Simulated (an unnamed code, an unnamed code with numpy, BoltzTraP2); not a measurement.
# ZnSnN2 (invented, started as alpha-NaFeO2): Seebeck coefficient, 300 K against p-type doping, fitted and tested on a withheld row

System: ZnSnN2 (invented, started as alpha-NaFeO2), 1 Zn, 1 Sn and 2 N in the cell, space group R-3m. Cell as run: a = 5.394, b = 5.394, c = 5.394 Å, angles 33.8, 33.8, 33.8°, 4 atoms. From the study “Carriers in ZnSnN2 (invented, started as alpha-NaFeO2)”.

Method: DFT LDA, scalar-relativistic, plane waves, PAW (unnamed code). Settings shared by all rows: cutoff 420 eV. Semilocal functionals usually give gaps that are too small, and light masses that are too light along with them. Spin–orbit coupling is left out, which can shift and split bands of the heavier elements. The structure was built on a prototype and is not known to exist; its stability against other structures was not tested.

Boltzmann transport in rigid bands with a constant relaxation time, without phonon drag. Mean of the diagonal.

The table, with one value held back:

```tsv
p-type doping (cm⁻³)	Seebeck coefficient, 300 K (μV/K)
1.000e17	913.1
1.000e18	714.7
3.000e18	620.1
1.000e19	516.5
3.000e19	?
1.000e20	319.7
3.000e20	228.7
1.000e21	138.3
```

Q: Fit the rows given and predict the Seebeck coefficient, 300 K at p-type doping = 3.000e19 cm⁻³.

**Law.** For a non-degenerate semiconductor the Seebeck coefficient moves by (k/e) ln 10 = 198 μV/K for each decade of carriers, a straight line in log10 n. Only rows with |S| over 200 μV/K (a picked bound, near the onset of degeneracy) and past any maximum of |S| are used. In symbols, S = c0 + c1 log10 n, with Seebeck coefficient, 300 K in μV/K.

**Fit.** Least squares on 6 rows: the means are 18.8257 for log10 n and 552.133 for the value; the sums about the means are Sxx = 8.27271 and Sxy = -1630.19. So c1 = Sxy/Sxx = -197.057 and c0 = 552.133 − c1 × 18.8257 = 4261.85.

```tsv
p-type doping (cm⁻³)	log10 n	computed	fit	computed − fit
1.000e17	17	913.1	911.88	1.22
1.000e18	18	714.7	714.82	-0.12
3.000e18	18.477	620.1	620.83	-0.73
1.000e19	19	516.5	517.77	-1.27
1.000e20	20	319.7	320.71	-1.01
3.000e20	20.477	228.7	226.71	1.99
```

The slope is -197 μV/K a decade, 99 % of the non-degenerate 198.

**Prediction.** At p-type doping = 3.000e19 cm⁻³, log10 n = 19.477, so the law predicts 423.77 μV/K. The computed value is 422.2 μV/K, 1.57 below the prediction (0.4 % of it). The row lies between fitted rows, so this is an interpolation. The miss is 1.3 times the rms residual of the fit, 1.20.

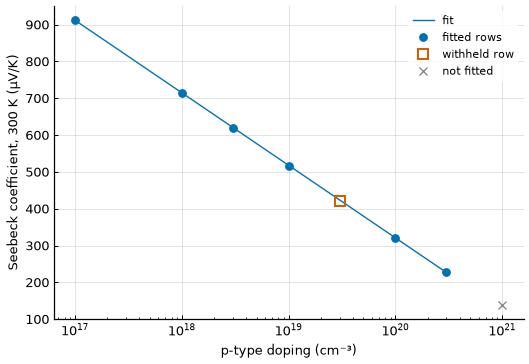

The rows, the fitted law and the withheld row.

Wall times in the study that this comes from, which may hold more runs than are used here (unnamed code, LDA, ZnSnN2, 4 atoms, cutoff 420 eV), all on 2 threads of AMD EPYC 9R45 (Zen 5), shared host:

| run | k-mesh | dense mesh | runs | wall time |
| --- | --- | --- | --- | --- |
| SCF | 6×6×6 | – | 1 | 0.44 s |
| cell relaxation | 9×9×9 | – | 1 | 5.2 s |
| cell relaxation | 12×12×12 | – | 2 | 6.2 to 6.9 s each |
| SCF, dense-mesh levels and bands, from a saved state | 12×12×12 | 18×18×18 | 1 | 4.9 s |
| SCF and states at listed k-points, from a saved state | 12×12×12 | – | 3 | 1.9 to 2.9 s each |

[Launcher and loader lines and one remark on files are left out of these logs.]

[Logs are printed without paths, hosts, clocks, repeated set-up lines and the standing remarks that a program may print on its own settings, such as how far it seeks lower states.]

[Hosts, paths, dates, database ids (printed as entryN), source tags and the programs' standing remarks are cut or masked in the printed files.]
